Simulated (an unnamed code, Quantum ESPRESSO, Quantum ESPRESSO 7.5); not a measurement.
# 2H-ZrBr2, 1 layer in an electric field

How does 2H-ZrBr2, 1 layer respond to a gate-like field without added charge?

Calculated with Quantum ESPRESSO 7.5; plane-wave DFT, LDA, GBRV ultrasoft pseudopotentials (geometry and cross-check by the unnamed code with PAW datasets; geometry under PBE).

**1. Starting point**

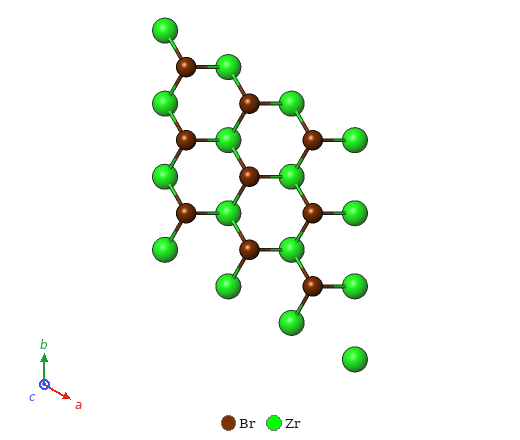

The cell as given, from above (bromine brown, zirconium green). 3×3×1 cells are drawn. Bonds to atoms that aren't drawn are left out. Some periodic images of atoms are drawn too.

The cell holds 3 atoms: 2 Br and 1 Zr. Its edges and angles: a = 3.798 Å, b = 3.798 Å, c = 20.742 Å, α = 90.0°, β = 90.0°, γ = 120.0°. It derives from ZrBr2. Vacuum lies along c.

This sheet is a model structure: its symmetry is held, and its stability is not tested here.

**2. Relaxation with the unnamed code**

A relaxation in the unnamed code fixes the structure of this slab for the runs on it.

Contents of input.yaml:

```yaml
crystal:
  lattice:
    - [3.7983, 0.0, 0.0]
    - [-1.89915, 3.2894242912, 0.0]
    - [0.0, 0.0, 20.7415390523]
  atoms:
    - { symbol: Br, position: [0.3333333333, 0.6666666667, 0.4098056551] }
    - { symbol: Zr, position: [0.0, 0.0, 0.5] }
    - { symbol: Br, position: [0.3333333333, 0.6666666667, 0.5901943449] }
kpoints:
  mp_grid: { grid: [12, 12, 1] }
hamiltonian:
  xc: pbe
scf:
  occupations: { method: fermi_dirac, width: 0.05 }
  convergence: { dr2_threshold: 1.0e-08 }
efield:
  axis: 3
  dipole_correction: true
  ramp_position: 0.97
  ramp_width: 0.04
relax:
  f_tol: 0.01
  cell: { fix: [c, alpha, beta] }
output:
  write_potential: true
  write_density: true
  volumetric_format: npy
```

Launch:

```sh
$ dft run input.yaml --threads 4 --pin off --max-ram 8192MiB --backend cpu --events-out ev --progress --plain --runs-dir out
```

Numbers of over 12 decimals in the logs are rounded to 6 here.

Output:

```text
Warning: relax.cell: scf.convergence.dr2_threshold = 1e-8 eV is looser than the 3e-10 eV advised for a relaxation that steers and ends on the stress (1e-10 eV for each atom of the cell: 3). What an SCF threshold leaves in a stress goes as its square root, and in the free energy as the threshold itself, and one threshold admits the most on a small cell: [figures from the program's tests cut] Set scf.convergence.dr2_threshold to 3e-10 eV or tighter. The threshold is an SCF's pass mark: one that does not reach it within its budget of iterations ends unconverged, or closes short of it on a stop that the run arms, and scf.convergence.dr2_threshold's page says what that costs each kind of run
Engine: dft, aarch64-unknown-linux-gnu
Pseudopotentials: kind: paw
Pseudopotential: Br, paw, valence charge 7, recommended cutoff 420 eV (normal), Br.paw
Pseudopotential: Zr, paw, valence charge 12, recommended cutoff 420 eV (normal), Zr.paw
Functional definition: PBE
  parameter kappa = 0.804
  parameter beta = 0.066725
  exchange = pbe_x(kappa = kappa, mu = beta*pi^2/3)
  correlation = pbe_c(beta = beta)
Crystal: 3 atoms, lattice volume = 259.149 Å³
Basis set: ecut = 420 eV, 5109 PW (Γ), exchange–correlation on 54×54×288 points (8 copies of the dense FFT grid, shifted against one another)
Bands: 17, of which v1, the nominal top of the filled ones, is band 13 counted from 1 (12 counted from 0)
Symmetry: 6 space group operations
k-points: 19 of 144 (time reversal used)
Non-local potential: Br, projectors of the file, l = 0: 2, l = 1: 2, l = 2: 2
Non-local potential: Zr, projectors of the file, l = 0: 3, l = 1: 2, l = 2: 2, l = 3: 2
PAW form: soft (Blöchl's): semilocal exchange-correlation on the pseudo side does not see the compensation charge
PAW one-centre angular grid: Br, 110 points (default); XC on 64 Gauss nodes
PAW one-centre angular grid: Zr, 590 points (default); XC on 64 Gauss nodes
Initial density: superposition of atomic densities (neutral atoms: chi_scale 0, normalization atom), corrected by the library's trained network
Initial wavefunctions: pseudopotential atomic-orbital guess
Functional: x = pbe(κ = 0.804, μ = 0.219515), c = pbe(β = 0.066725)
SCF iter   1: F=—  HF=-9753.802281 eV  |F-HF|=—  |Δ(HF+E_count)|=         —  Δρ=1.96e-3  dr2=9.33e-3  ethr=1.77e-3  p=0.000 e·Å  D=6.26e-5 V/Å  ΔV_dip=-0.00 eV  dr2_dipole=2.40e-8  V_vac-E_F(+/−)=3.46/3.46 eV  ⟨swp⟩=7.8  Hψ=2104  notcnv=0
efield: sawtooth ramp at fractional position 0.9700 (set: `efield.ramp_position`, or a place that a band, a saddle search or an elastic batch's reference lends), width 0.0400; the density the first Hamiltonian is built on has a dipole p = 0.000 e·Å; the dipole correction subtracts the counter field D = 6.26e-5 V/Å, which shifts the + side's vacuum level by -0.00 eV against the − side's; the planar-averaged density in the ramp window peaks in size at 1.2e-5 e/Å³
preconditioner: auto → none  [insulator: Δε(μ)=0.850 eV  Ē_g=5.787 eV  σ=0.050 eV  W_gap=1.00  n_scr=12 (ndim 8)  ℏωp=8.6 eV  f_vac=0.643  D(μ)=0.00/eV (n_scr^D=0)  ε∞_Penn≈3.2]
SCF iter   2: F=—  HF=-9753.806734 eV  |F-HF|=—  |Δ(HF+E_count)|=   4.45e-3  Δρ=1.02e-3  dr2=4.93e-3  ethr=3.59e-5  p=-0.000 e·Å  D=-2.89e-5 V/Å  ΔV_dip=0.00 eV  dr2_dipole=8.04e-8  V_vac-E_F(+/−)=3.47/3.47 eV  ⟨swp⟩=2.6  Hψ=800  notcnv=0
SCF iter   3: F=—  HF=-9753.807015 eV  |F-HF|=—  |Δ(HF+E_count)|=   2.80e-4  Δρ=6.91e-4  dr2=1.63e-3  ethr=1.90e-5  p=0.000 e·Å  D=8.18e-5 V/Å  ΔV_dip=-0.00 eV  dr2_dipole=1.25e-7  V_vac-E_F(+/−)=3.59/3.59 eV  ⟨swp⟩=2.0  Hψ=499  notcnv=0
SCF iter   4: F=—  HF=-9753.807495 eV  |F-HF|=—  |Δ(HF+E_count)|=   4.80e-4  Δρ=3.47e-4  dr2=2.23e-4  ethr=6.28e-6  p=-0.000 e·Å  D=-5.61e-5 V/Å  ΔV_dip=0.00 eV  dr2_dipole=1.11e-7  V_vac-E_F(+/−)=3.59/3.59 eV  ⟨swp⟩=2.1  Hψ=443  notcnv=0
SCF iter   5: F=—  HF=-9753.807856 eV  |F-HF|=—  |Δ(HF+E_count)|=   3.61e-4  Δρ=1.03e-4  dr2=1.76e-5  ethr=8.58e-7  p=0.000 e·Å  D=1.90e-4 V/Å  ΔV_dip=-0.00 eV  dr2_dipole=1.02e-6  V_vac-E_F(+/−)=3.60/3.61 eV  ⟨swp⟩=2.0  Hψ=459  notcnv=0
SCF iter   6: F=—  HF=-9753.807966 eV  |F-HF|=—  |Δ(HF+E_count)|=   1.10e-4  Δρ=3.71e-5  dr2=2.25e-5  ethr=6.78e-8  p=-0.001 e·Å  D=-5.02e-4 V/Å  ΔV_dip=0.01 eV  dr2_dipole=7.12e-6  V_vac-E_F(+/−)=3.61/3.60 eV  ⟨swp⟩=2.8  Hψ=596  notcnv=0
SCF iter   7: F=—  HF=-9753.807966 eV  |F-HF|=—  |Δ(HF+E_count)|=   3.20e-7  Δρ=7.63e-6  dr2=3.34e-7  ethr=6.78e-8  p=-0.000 e·Å  D=-5.15e-5 V/Å  ΔV_dip=0.00 eV  dr2_dipole=8.76e-8  V_vac-E_F(+/−)=3.61/3.61 eV  ⟨swp⟩=2.0  Hψ=412  notcnv=0
SCF iter   8: F=—  HF=-9753.808044 eV  |F-HF|=—  |Δ(HF+E_count)|=   7.83e-5  Δρ=1.48e-6  dr2=5.20e-9  ethr=3.85e-11  p=0.000 e·Å  D=4.56e-7 V/Å  ΔV_dip=-0.00 eV  dr2_dipole=1.09e-11  V_vac-E_F(+/−)=3.61/3.61 eV  ⟨swp⟩=8.9  Hψ=2601  notcnv=0
SCF iter   9: F=-9753.808044 eV  HF=-9753.808044 eV  |F-HF|=6.52e-9  |Δ(HF+E_count)|=   2.79e-8  Δρ=4.37e-7  dr2=7.24e-10  ethr=2.00e-11  p=-0.000 e·Å  D=-1.29e-6 V/Å  ΔV_dip=0.00 eV  dr2_dipole=2.56e-12  V_vac-E_F(+/−)=3.61/3.61 eV  ⟨swp⟩=7.0  Hψ=2237  notcnv=0
SCF 1 converged in 9 iterations: F = -9753.808044 eV  dr2 = 7.24e-10
  greatest PAW one-centre occupation: 0.995 electrons in one spin orbital (limit 2), on the Zr atom at site 1 (counted from 0), in its partial waves of l = 0
relax step   1: F+E_penalty+E_count = -9753.80804411 eV  Δ(F+E_penalty+E_count) = +0.000e0 eV  max|allowed force component| = 8.226e-1 eV/Å  Δτ_max = 0.0000 Å  P = -2.409 GPa  Ω = 259.149 Å³  fix = [c, alpha, beta]  reactions: c -1.903 GPa  (9 SCF iters, accepted)
Crystal: 3 atoms, lattice volume = 234.595 Å³
Basis set: ecut = 420 eV, 4533 PW (Γ), exchange–correlation on 54×54×288 points (8 copies of the dense FFT grid, shifted against one another)
Initial density: handed on by an earlier stage of this run
Initial wavefunctions: those handed on with the density
iter 1 solved again at ethr=1.69e-3 eV; its pass at ethr=3.10e-3 eV (dr2=4.39e-1 eV) is discarded
SCF iter   1: F=—  HF=-9754.184945 eV  |F-HF|=—  |Δ(HF+E_count)|=         —  Δρ=6.33e-3  dr2=4.39e-1  ethr=1.69e-3  p=-0.000 e·Å  D=-1.28e-6 V/Å  ΔV_dip=0.00 eV  dr2_dipole=2.78e-11  V_vac-E_F(+/−)=3.85/3.85 eV  ⟨swp⟩=1.0  Hψ=2590  notcnv=0
[...]
SCF iter   8: F=—  HF=-9754.128359 eV  |F-HF|=—  |Δ(HF+E_count)|=   6.63e-7  Δρ=2.16e-6  dr2=1.15e-8  ethr=4.77e-9  p=-0.000 e·Å  D=-9.59e-6 V/Å  ΔV_dip=0.00 eV  dr2_dipole=2.60e-9  V_vac-E_F(+/−)=3.38/3.38 eV  ⟨swp⟩=2.0  Hψ=438  notcnv=0
SCF iter   9: F=-9754.128359 eV  HF=-9754.128359 eV  |F-HF|=1.04e-10  |Δ(HF+E_count)|=  5.46e-11  Δρ=3.35e-7  dr2=2.45e-10  ethr=3.85e-11  p=0.000 e·Å  D=2.72e-7 V/Å  ΔV_dip=-0.00 eV  dr2_dipole=2.27e-12  V_vac-E_F(+/−)=3.38/3.38 eV  ⟨swp⟩=10.1  Hψ=2331  notcnv=0
SCF 3 converged in 9 iterations: F = -9754.128359 eV  dr2 = 2.45e-10
relax step   3: F+E_penalty+E_count = -9754.12835912 eV  Δ(F+E_penalty+E_count) = -3.158e-2 eV  max|allowed force component| = 1.841e-1 eV/Å  Δτ_max = 0.1277 Å  P = +0.057 GPa  Ω = 222.417 Å³  energy of the carried Pulay correction = +1.084e-3 eV  fix = [c, alpha, beta]  reactions: c -0.497 GPa  (9 SCF iters, accepted)
[...]
relax step   4: F+E_penalty+E_count = -9754.14134921 eV  Δ(F+E_penalty+E_count) = -1.299e-2 eV  max|allowed force component| = 3.521e-2 eV/Å  Δτ_max = 0.0406 Å  P = -0.101 GPa  Ω = 228.760 Å³  energy of the carried Pulay correction = +8.848e-4 eV  fix = [c, alpha, beta]  reactions: c -0.091 GPa  (8 SCF iters, accepted)
[...]
relax step   5: F+E_penalty+E_count = -9754.14170822 eV  Δ(F+E_penalty+E_count) = -3.590e-4 eV  max|allowed force component| = 2.216e-3 eV/Å  Δτ_max = 0.0024 Å  P = +0.002 GPa  Ω = 227.982 Å³  energy of the carried Pulay correction = +9.089e-4 eV  fix = [c, alpha, beta]  reactions: c +0.005 GPa  (7 SCF iters, accepted)
Basis set: ecut = 420 eV, 4371 PW (Γ), exchange–correlation on 48×48×288 points (8 copies of the dense FFT grid, shifted against one another)
Initial wavefunctions: pseudopotential atomic-orbital guess (no wavefunctions were taken with the density)
iter 1 solved again at ethr=4.24e-7 eV; its pass at ethr=3.10e-3 eV (dr2=1.10e-4 eV) is discarded
SCF iter   1: F=—  HF=-9754.140670 eV  |F-HF|=—  |Δ(HF+E_count)|=         —  Δρ=5.00e-5  dr2=6.73e-7  ethr=4.24e-7  p=0.000 e·Å  D=2.77e-7 V/Å  ΔV_dip=-0.00 eV  dr2_dipole=1.13e-12  V_vac-E_F(+/−)=3.31/3.31 eV  ⟨swp⟩=4.2  Hψ=3392  notcnv=0
efield: sawtooth ramp at fractional position 0.9700 (set: `efield.ramp_position`, or a place that a band, a saddle search or an elastic batch's reference lends), width 0.0400; the density the first Hamiltonian is built on has a dipole p = 0.000 e·Å; the dipole correction subtracts the counter field D = 2.77e-7 V/Å, which shifts the + side's vacuum level by -0.00 eV against the − side's; the planar-averaged density in the ramp window peaks in size at 7.4e-8 e/Å³
preconditioner: auto → none  [insulator: Δε(μ)=0.906 eV  Ē_g=9.284 eV  σ=0.050 eV  W_gap=1.00  n_scr=12 (ndim 8)  ℏωp=10.4 eV  f_vac=0.647  D(μ)=0.00/eV (n_scr^D=0)  ε∞_Penn≈2.3]
SCF iter   2: F=—  HF=-9754.140756 eV  |F-HF|=—  |Δ(HF+E_count)|=   8.67e-5  Δρ=2.53e-5  dr2=1.74e-7  ethr=2.59e-9  p=-0.000 e·Å  D=-3.93e-7 V/Å  ΔV_dip=0.00 eV  dr2_dipole=5.20e-12  V_vac-E_F(+/−)=3.31/3.31 eV  ⟨swp⟩=2.7  Hψ=570  notcnv=0
SCF iter   3: F=—  HF=-9754.140757 eV  |F-HF|=—  |Δ(HF+E_count)|=   8.87e-7  Δρ=5.54e-6  dr2=3.59e-7  ethr=6.69e-10  p=0.000 e·Å  D=3.47e-6 V/Å  ΔV_dip=-0.00 eV  dr2_dipole=4.08e-10  V_vac-E_F(+/−)=3.31/3.31 eV  ⟨swp⟩=2.5  Hψ=573  notcnv=0
SCF iter   4: F=-9754.140757 eV  HF=-9754.140757 eV  |F-HF|=4.67e-10  |Δ(HF+E_count)|=   6.75e-8  Δρ=1.45e-6  dr2=2.47e-9  ethr=3.85e-11  p=-0.000 e·Å  D=-1.75e-6 V/Å  ΔV_dip=0.00 eV  dr2_dipole=7.58e-11  V_vac-E_F(+/−)=3.31/3.31 eV  ⟨swp⟩=10.3  Hψ=2755  notcnv=0
SCF 6 converged in 4 iterations: F = -9754.140757 eV  dr2 = 2.47e-9
relax step   6: F+E_penalty+E_count = -9754.14075701 eV  Δ(F+E_penalty+E_count) = +9.512e-4 eV  max|allowed force component| = 2.301e-3 eV/Å  Δτ_max = 0.0000 Å  P = +0.002 GPa  Ω = 227.982 Å³  fix = [c, alpha, beta]  reactions: c +0.006 GPa  stress off target by 8.05e-4 GPa on what of the cell is left free  SCF on the basis re-selected at this cell (its energy is not comparable with the rows above)  (4 SCF iters)
basis re-selected at this cell: Δ(F+E_penalty+E_count) = +9.512e-4 eV, ΔP = +0.000 GPa vs the last step (what re-selecting the basis moved, of the pressure what is left beyond the Pulay correction that the steps carried, after the strain that the cell walked since its last selection, with what the two solves' SCF thresholds leave and, on support functions, any second-order correction that the steps lacked; it is no measure of the basis error at this ecutwfc). The dense FFT grid was sized anew with the basis: this SCF ran on 24×24×144 points, the steps before it on 27×27×144, so part of this shift can come from that change (see relax.cell in the input reference). [rest of the remark cut]
WARN: The output density's exchange-correlation potential varies sharply where the density is thin. Do not read a vacuum level from v_tot or v_xc, or from such a field of the output density. On a cell that repeats whose density bears no net charge and no dipole along the vacuum's axis use v_es (v_loc + v_h of the components); under efield.dipole_correction with no amplitude use v_es + v_field, which holds any externa [...]
SCF converged after 4 iterations
Free energy (F): -9754.140757 eV
Harris-Foulkes:  -9754.140757 eV  (|F-HF|=4.67e-10)
Internal energy: -9754.140745 eV  (E = F + TS)
E sigma→0 (E₀):  -9754.140751 eV
Entropy (-TS):   -0.000012 eV (-0.004 meV/atom)
Fermi energy:    0.954608 eV
Dipole field:    D = 0.000009 V/Å  (p = 0.000012 e·Å, saw-weighted, corrected)
Work function:   Φ+ = 3.3086 eV   Φ− = 3.3088 eV
Levels:          The Fermi level and band energies are counted from a zero that moves with the ramp; work functions are not
--- Per-component energies (eV) ---
  E_band       = -380.936899
  E_kinetic    = 600.654188
  E_local      = -12154.777584  (includes V_loc(G=0)·N_el)
  E_nonlocal   = 220.549531
  E_hartree    = 5727.476018
  E_xc         = -691.038934
  E_vxc        = -398.765384  (∫ρ·V_xc dr)
  E_paw        = -7447.448518  (= ΣΔE_a)
  E_vpaw       = -103.547864  (= ΣTr[D̂ρ^β])
  E_aug_tail   = 0.000022  (compensation charges beyond the density's cutoff)
  E_efield     = 0.000000  (sawtooth field / dipole correction)
  E_vefield    = -0.000050  (∫n·V_field dr)
  E_ewald      = 3990.444533
  E_smearing   = -0.000012  (= −TS)
  E_closure    = 0.000000  (closes the sum)
  Σ components = -9754.140757   (vs F -9754.140757, Δ=0.00e0)
--- Forces (eV/Å), atoms counted from 1 ---
  atom   1  Br    -0.00000000     0.00000000    -0.00230214
  atom   2  Zr    -0.00000000     0.00000000     0.00002307
  atom   3  Br    -0.00000000     0.00000000     0.00227485
  max |Σ_I F_I| component: 4.22e-6 eV/Å
--- Stress (GPa, compression-positive) ---
        0.000805       0.000000       0.000000
        0.000000       0.000805      -0.000000
        0.000000      -0.000000       0.005868
  P = ⅓ Tr σ = 0.0025 GPa (0.025 kbar)
--- Band table (eV; the first three rows and the last of 19) ---
  k-point 0: bands = [... 9 lower, -3.1933, -2.9227, -2.9227, -0.0150, 1.6978, 1.6978, 2.2952, 2.2952]
  k-point 1: bands = [... 9 lower, -3.1948, -3.1156, -3.0155, -0.0079, 1.5908, 1.7491, 2.2208, 2.4003]
  k-point 2: bands = [... 9 lower, -3.5473, -3.2487, -3.2062, -0.0600, 1.4919, 1.9260, 2.1975, 2.6539]
  k-point 18: bands = [... 9 lower, -4.8784, -4.6557, -4.0990, 0.5623, 2.3901, 2.5873, 3.0634, 3.7903]
--- Relaxed structure (5 steps of the walk, 5 accepted, 1 SCFs on fresh bases) ---
  F+E_penalty+E_count = -9754.14075701 eV   max|allowed force component| = 2.301e-3 eV/Å   (the final SCF, on the basis selected at the relaxed cell)
  cell:  # Å, volume = 227.9820 Å³
    - [3.562579, 0.0, 0]
    - [-1.781289, 3.085284, 0]
    - [0, 0, 20.7415390523]
  atoms:
    - { symbol: Br, position: [0.333333, 0.666667, 0.411822] }
    - { symbol: Zr, position: [0, -2.878355989888597e-17, 0.500000] }
    - { symbol: Br, position: [0.333333, 0.666667, 0.588178] }
```

It took 12 s on 4 threads of Arm Neoverse V2, shared host; peak memory 0.51 GiB.

The steps of the relaxation:

```
step  energy less that of the first step (eV)  largest force component (eV/Å)  pressure (GPa)  volume (Å³)
   1                                   0.0000                          0.8226           -2.41       259.15
   2                                  -0.2887                          0.5320            0.41       234.59
   3                                  -0.3203                          0.1841            0.06       222.42
   4                                  -0.3333                          0.0352           -0.10       228.76
   5                                  -0.3337                          0.0022            0.00       227.98
  6*                                  -0.3327                          0.0023            0.00       227.98
```

Relaxation steps marked * repeat the geometry before them on a plane-wave basis chosen anew for their cell, so energy and pressure can jump there.

Forces are held to the 6 operations that the run works with; a distortion that breaks them can't arise in this run.

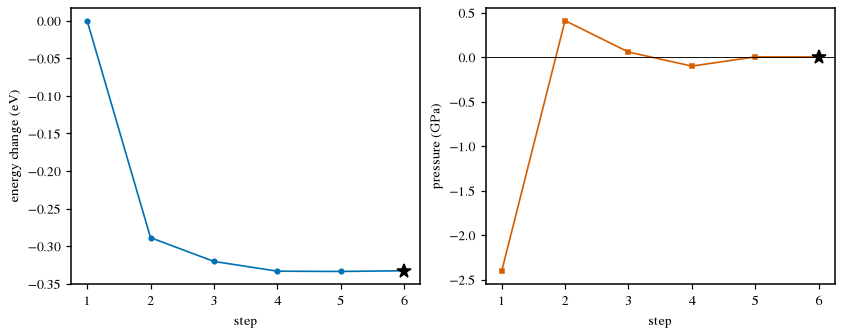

Energy and pressure along the relaxation. Stars mark steps on a basis chosen anew.

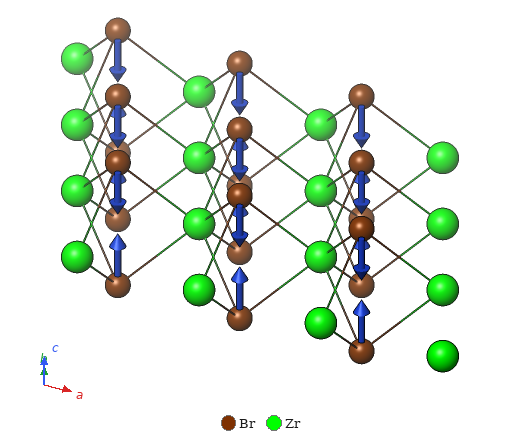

Displacements in the relaxation, exaggerated, measured against the changing cell; the longest in the cell stands for 0.04 Å. Bonds to atoms that aren't drawn are left out. 3×3×1 cells are drawn. Some periodic images of atoms are drawn too.

```
cell as run  before  after  change
      a (Å)   3.798  3.563  -6.2 %
      b (Å)   3.798  3.563  -6.2 %
```

The atoms that moved most (Å, along periodic axes as changes of fractional coordinates times the final cell, across vacuum about the mean position):

```
atom     dx     dy      dz  length
 Br1  0.000  0.000   0.042   0.042
 Br3  0.000  0.000  -0.042   0.042
```

Final coordinates:

```xyz
3
Lattice="3.5626 0.0000 0.0000 -1.7813 3.0853 0.0000 0.0000 0.0000 20.7415" Properties=species:S:1:pos:R:3
Br    0.0000    2.0569    8.5418
Zr    0.0000    0.0000   10.3708
Br    0.0000    2.0569   12.1997
```

This step gave:

```
free energy                                                      : -9754.1408 eV
Fermi energy                                                     : 0.9546 eV
gap by band count                                                : 0.9063 eV
symmetry operations                                              : 6
dipole along the normal                                          : 1.16e-5 e·Å
vacuum level at the upper face over a Fermi level inside the gap : 3.309 eV
vacuum level at the lower face over a Fermi level inside the gap : 3.309 eV
```

(Continued in part 2 of 6.)

[Logs are printed without paths, hosts, clocks, repeated set-up lines and the standing remarks that a program may print on its own settings, such as how far it seeks lower states.]

[Hosts, paths, dates, database ids (printed as entryN), source tags and the programs' standing remarks are cut or masked in the printed files.]

[Maps of the electrostatic potential energy from the unnamed code leave out the sawtooth potential of an applied field or a dipole correction, so their vacuum need not be flat; planar profiles and work functions include it.]
